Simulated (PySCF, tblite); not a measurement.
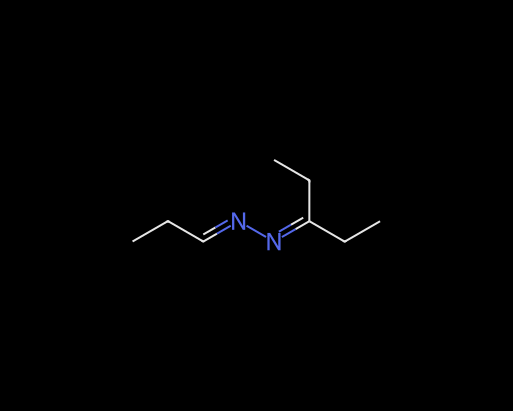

Skeletal drawing of a molecule.

**Write the SMILES.**

CC/C=N/N=C(CC)CC

**Give the formula, hydrogens included.**

C8H16N2.

**An optimisation with GFN2-xTB gave a structure of which point group?**

C1. Other conformers may differ.

More results for the same structure follow; atom numbers are the same in all pictures, views and colours differ. The computed structure is the end point of a GFN2-xTB optimisation. A GFN2-xTB frequency run at this geometry shows a minimum.

### Electronic properties

A GFN2-xTB frequency run at this geometry shows a minimum. Method: PBE0/pcSseg-1, gas phase (PySCF 2.14.0).

**Give the dipole moment at this level.**

1.96 D.

**Give the HOMO–LUMO gap at this level.**

6.65 eV.

**Give the HOMO energy (Kohn–Sham orbital) at this level.**

−6.55 eV.

### Bond orders

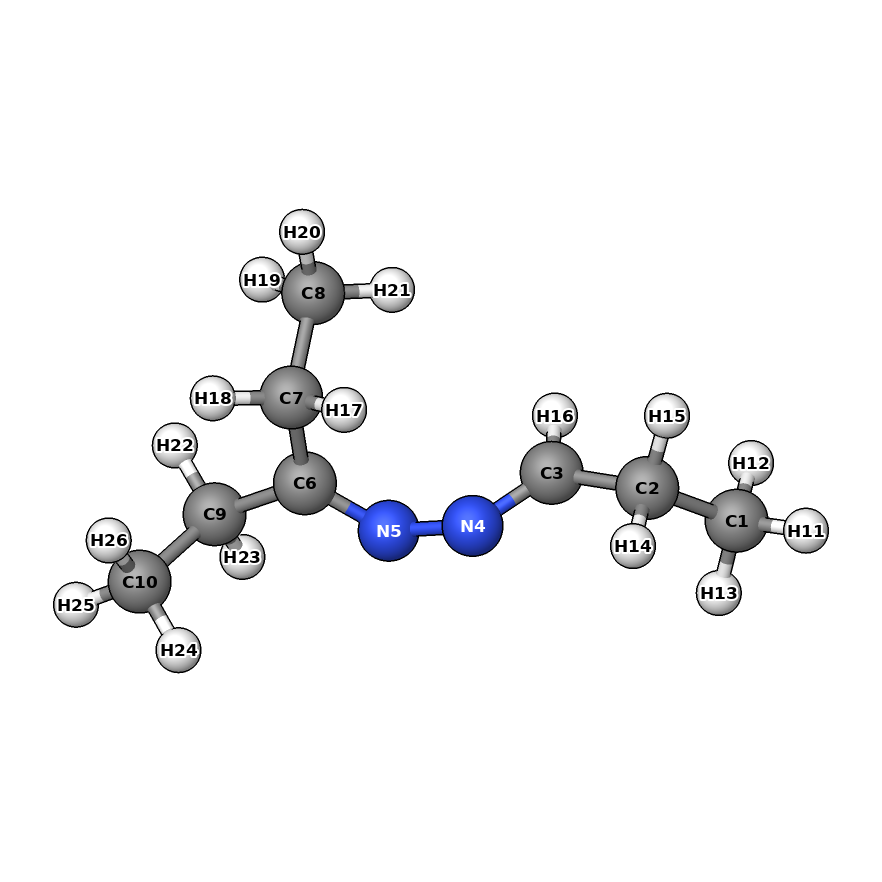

Every bond is drawn as one stick. A GFN2-xTB frequency run at this geometry shows a minimum. Computed with PBE0/pcSseg-1 (PySCF 2.14.0).

List the Mayer bond orders of C1–C2, C2–C3, C3–N4, N4–N5, N5–C6, C6–C7, C6–C9, C7–C8, C9–C10 (bonds between heavy atoms, one of each equivalent set).

```tsv
bond	Mayer order	length (Å)
C1–C2	1.04	1.529
C2–C3	1.02	1.492
C3–N4	1.78	1.263
N4–N5	1.12	1.298
N5–C6	1.81	1.266
C6–C7	1.00	1.509
C6–C9	1.01	1.500
C7–C8	1.04	1.530
C9–C10	1.04	1.530
```

### NMR shielding

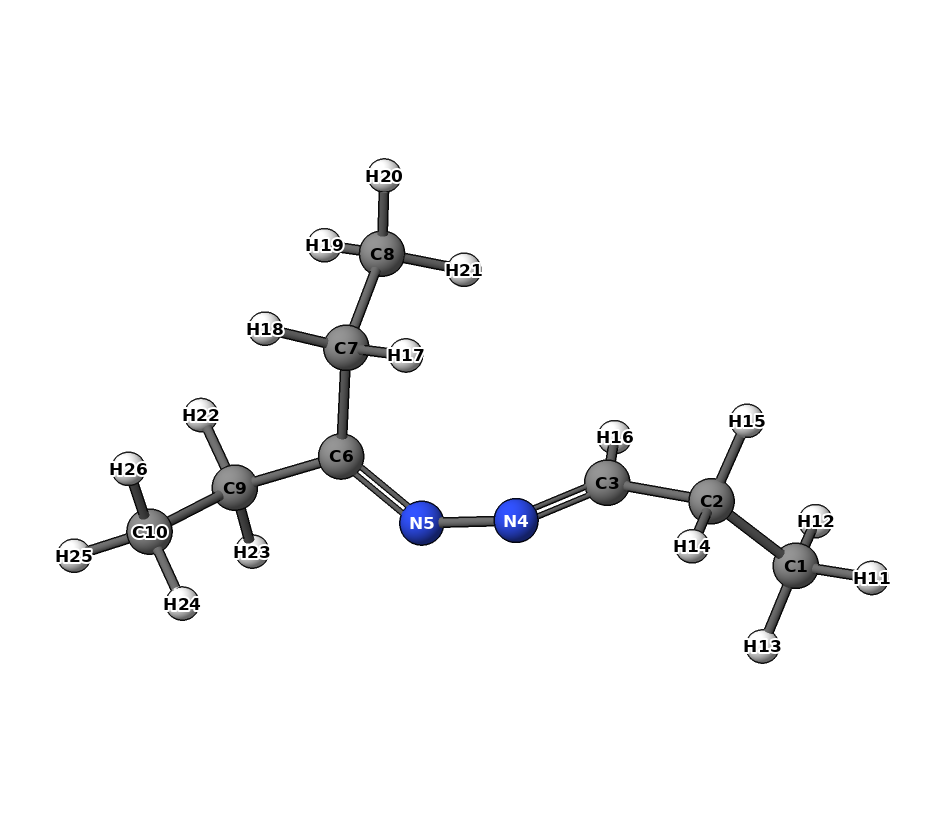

The questions are on isotropic NMR shieldings of the H atoms. A GFN2-xTB frequency run at this geometry shows a minimum. Level of theory: GIAO PBE0/pcSseg-1 NMR shielding, non-relativistic, gas phase (PySCF 2.14.0).

Give the isotropic NMR shieldings of the H atoms atom by atom.

```
atom  σ (ppm)
 H11    30.44
 H12    30.59
 H13    30.63
 H14    29.35
 H15    29.46
 H16    25.26
 H17    29.65
 H18    29.77
 H19    30.39
 H20    30.43
 H21    31.02
 H22    29.51
 H23    29.51
 H24    30.60
 H25    30.50
 H26    30.55
```

Wall times with 26 atoms in the input: PBE0/pcSseg-1 NMR shielding in PySCF, 59 s, on one thread of Arm Neoverse V2. The times give a sense of scale. The hosts were shared, so the times are rough.
